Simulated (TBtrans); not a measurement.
# Eigenchannels: BN in line between two Re chains

The transmission of BN in line between two Re chains is taken apart here into eigenchannels, independent ways through the junction (PBE in SIESTA and TBtrans, SZP basis). They are numbered by size at each energy, so that one number can stand for different waves at different energies. Spin–orbit coupling is left out. Both spins are treated alike.

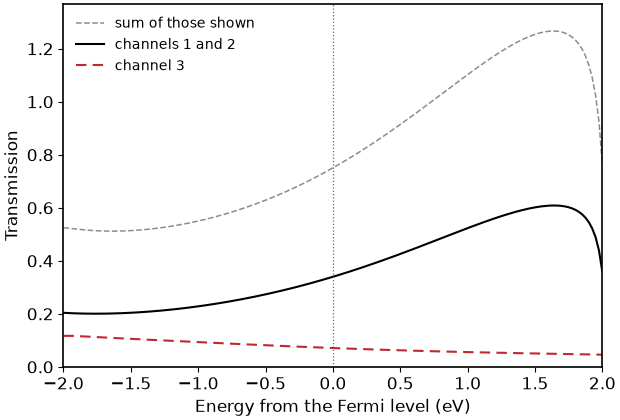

At the Fermi level channel 1, channel 2 and channel 3 pass 0.34, 0.34 and 0.07 of an electron wave for each spin. The leads are straight, evenly spaced chains, which a free chain of such atoms needn't be.

Unless a measurement is named, the values are calculated.

The run (TBtrans, transmission, PBE, Re12BN, 14 atoms, k-mesh 1×1×2, basis SZP, transverse mesh 1×1) took 2.2 s on 2 MPI ranks of Arm Neoverse V1, shared host. The earlier runs whose files it reads are not counted.
